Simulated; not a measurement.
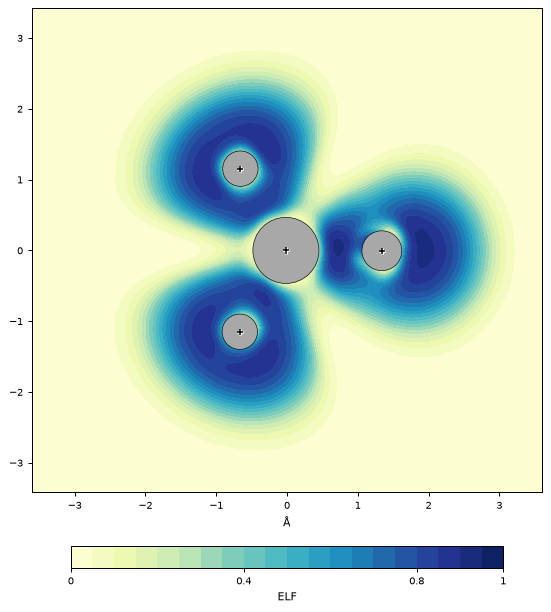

The electron localisation function on a plane through atoms (crosses mark nuclei in the plane; grey discs cover the cores).

Computed with isolated molecule in a Gaussian basis; Kohn-Sham density functional theory, functional PBE0.

Candidates:
A. C2H4F2 (SMILES FCCF)
B. CH6AlClSi (SMILES [CH3][Al]([SiH3])[Cl])
C. BF2O (SMILES [O]B(F)F) (doublet)

Which candidate gave the map?

Candidate C: BF2O on the molecular plane, which holds B, F and O. B–F (1.32 Å): the ELF peaks at about 0.85 between the atoms, as expected for a polar covalent bond. B–O (1.36 Å): the ELF peaks at about 0.90 between the atoms; a polar covalent bond.

Time and hardware: 3 timed runs behind this (inputs of 4 to 10 atoms) took 14 to 38 s of wall time each, on 1 to 2 threads of AMD EPYC (Zen 3). The hosts were shared with other jobs. The program was a development build.
